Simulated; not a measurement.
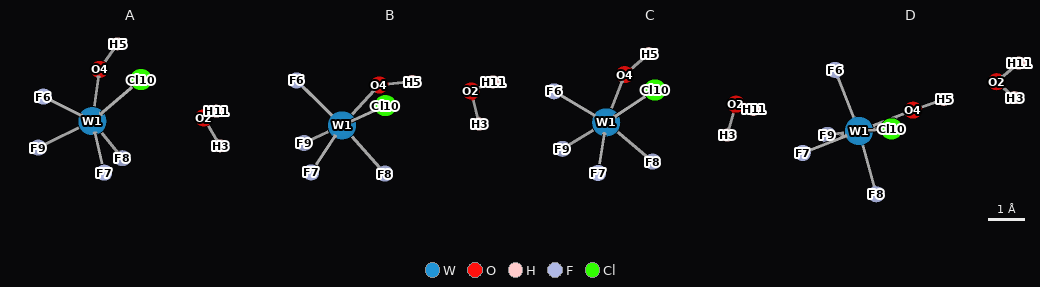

4 geometries from one relaxation of WH3O2ClF4, in shuffled order. A ball-and-stick model, seen at a tilt.

The run was meant to prepare an end point of a later path (reaction) calculation, from a guessed geometry; whether the relaxed structure still is that end point isn't judged here.

Method: RHF/def2-SVP. (no spin polarisation; force threshold 0.03 eV/Å; at most 50 steps)

### Put them in the order of the run, from the start to the converged end.

A, C, B, D. They are steps 0, 6, 12, 31, at +80.5 kJ/mol, +39.5 kJ/mol, +9.98 kJ/mol relative to the last. Over 28 accepted moves (31 points after the start) the energy falls by 80.5 kJ/mol. The largest force component goes from 1.2 to 0.012 eV/Å. The line search rejected the trial steps at points 16, 19, 22 of the run, counted from 0. F7 moves most after the best rigid fit: 2.33 Å. Largest moves by element: F 2.33 Å, H 2.14 Å, Cl 1.84 Å, O 1.62 Å, W 0.58 Å. Some distances before and after: W1–O2 3.154 → 4.399 Å, W1–Cl10 2.383 → 2.316 Å, W1–O4 1.805 → 1.775 Å, O2–H11 0.969 → 0.947 Å. Among the angles between lasting bonds that change: F8–W1–Cl10 118.3° → 91.4°, W1–O4–H5 154.2° → 176.1°, O4–W1–F7 163.2° → 179.6°.

Limits of the set-up: the start holds two separate molecules, 2.6 Å apart at their closest, whose relative position is a soft coordinate and is computed without a dispersion correction; Hartree-Fock leaves out electron correlation.

Run time: the run behind this (11 atoms in its input) needed 66 s (wall time) on 4 threads of Arm Neoverse V2, with a peak memory of 0.45 GiB. The command was `dft run input.yaml --threads 4 --pin off --max-ram 5120MiB --backend cpu --events-out ev --progress --plain --runs-dir out`. The host was shared with other jobs. The program was a development build.
